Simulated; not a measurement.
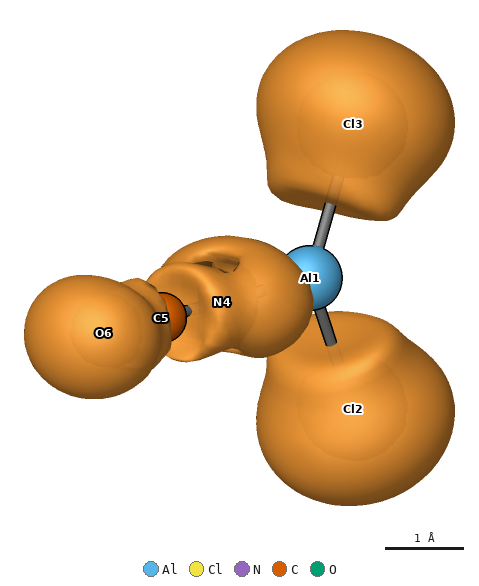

CAlCl2NO (charge +1, doublet). Isosurface of the ELF at 0.75 (orange), seen at an oblique angle. Core shells and regions of very low density are left out.

Geometry: PBE-D4/def2-SVP.

Theory: UKS PBE0-D4/def2-TZVP.

```yaml
atoms:
  - { symbol: Al, position_ang: [0.6046, 1.0446, 0.0017] }
  - { symbol: Cl, position_ang: [2.6811, 0.8720, 0.0363] }
  - { symbol: Cl, position_ang: [-0.5778, 2.7602, -0.0415] }
  - { symbol: N, position_ang: [-0.2977, -0.5134, 0.0011] }
  - { symbol: C, position_ang: [-0.9121, -1.5753, 0.0011] }
  - { symbol: O, position_ang: [-1.4981, -2.5880, 0.0012] }
```

Identify the bonds, lone pairs and shells in this picture.

Answer. The surface consists of two regions on Cl in which the atom's valence shell and bonds are merged, one region on N in which the atom's valence shell and bonds are merged and one region on O in which the atom's valence shell and bonds are merged.

Values along some short contacts:
C–O (1.17 Å): the ELF peaks at about 0.85 between the atoms: a multiple bond. C–N (1.23 Å): the ELF peaks at about 0.90 between the atoms; a short, multiple covalent bond.

The PBE0-D4/def2-TZVP single point behind this (6 atoms in its input) took 23 s on 4 threads of Intel Xeon at 2.5 GHz. Command: `dft run in.yaml --threads 4 --pin off --events-out ev --progress --plain --max-ram 4787MiB`. The host was shared, so the time is rough. The program was a development build.
